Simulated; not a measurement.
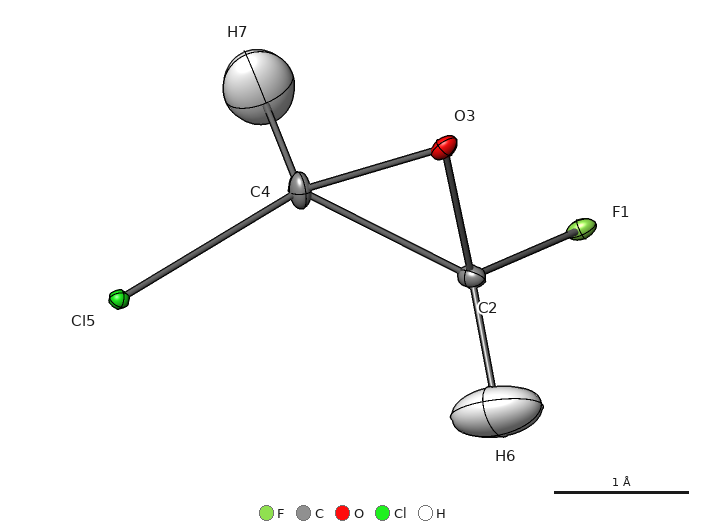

Displacement ellipsoids at the 50 % level, enlarged 1.5 times, from the internal vibrations of the free molecule (harmonic, no overall translation or rotation; no half-axis is drawn under 0.075 Å). Vibrations computed with RKS PBE0-D4/def2-TZVP. Temperature: 298 K.

List U_eq and the three principal root-mean-square amplitudes for each kind of atom.

| atom | U_eq (Å²) | rms amplitudes (Å) |
| --- | --- | --- |
| F1 | 0.0016 | 0.030, 0.035, 0.051 |
| C2 | 0.0019 | 0.037, 0.041, 0.051 |
| O3 | 0.0014 | 0.018, 0.038, 0.049 |
| C4 | 0.0025 | 0.036, 0.047, 0.062 |
| Cl5 | 0.00063 | 0.015, 0.023, 0.034 |
| H6 | 0.0147 | 0.079, 0.118, 0.155 |
| H7 | 0.0145 | 0.084, 0.117, 0.150 |

Timing: a run of the PBE0-D4/def2-TZVP vibrational analysis behind this (7 atoms in its input) took 95 s of wall time on 2 threads of Intel Xeon Platinum 8375C. The host was shared with other jobs. The program was a development build.
